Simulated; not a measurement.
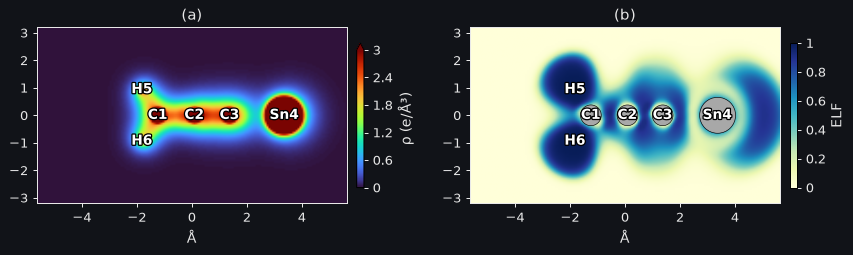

Figure 1: C3H2Sn (SMILES C=C=[C]=[Sn]). (a) electron density; (b) electron localisation function on the molecular plane. Grey discs cover the atomic cores in the ELF map.

Geometry: B3LYP-D3(BJ)/def2-SVP; core potentials replace the inner electrons of Sn.

Method: isolated molecule in a Gaussian basis; Kohn-Sham density functional theory, functional PBE0.

The calculation's input:

```
crystal:
  periodic: [false, false, false]
  atoms:
    - {symbol: C, position_ang: [1.089003, -0.470577, -0.026421]}
    - {symbol: C, position_ang: [-0.000492, -0.043770, 0.604787]}
    - {symbol: C, position_ang: [-1.049702, 0.367339, 1.212682]}
    - {symbol: Sn, position_ang: [-2.686523, 1.009442, 2.161667]}
    - {symbol: H, position_ang: [2.076198, -0.064552, 0.214681]}
    - {symbol: H, position_ang: [1.026544, -1.238811, -0.803237]}
basis:
  gaussian:
    orbitals: def2-TZVPD
total_charge: 0
hamiltonian:
  xc: pbe0
output: {forces: true, orbitals: {seedname: orbitals}}
```

Command:

```sh
dft run input.yaml --threads 1 --pin off --max-ram 2610MiB --events-out events.jsonl --progress --plain --runs-dir runs
```

Q: What does the map show?

A: The plane passes through C, Sn and H nuclei. C–C (1.28 Å): the density is about 2.5 e/Å³ at the midpoint; the ELF peaks at about 0.90 between the atoms: a short, multiple covalent bond. C–Sn (2.00 Å): ρ at the midpoint is about 0.86 e/Å³; the ELF peaks at about 0.85 in the valence shell of C, 0.6 Å from its nucleus, and drops to about 0.20 between the two atoms. C–H (1.09 Å): ρ at the midpoint is about 2 e/Å³; the ELF climbs to about 1 towards the hydrogen, as it does in any bond to H; a covalent bond by its length. C–C (1.33 Å): ρ at the midpoint is about 2.3 e/Å³; the ELF peaks at about 0.90 between the atoms: a multiple bond.

Timing: the run behind this (6 atoms in its input) needed 9.9 s of wall time on one thread of Arm Neoverse V1. The host was shared with other jobs. The program was a development build.
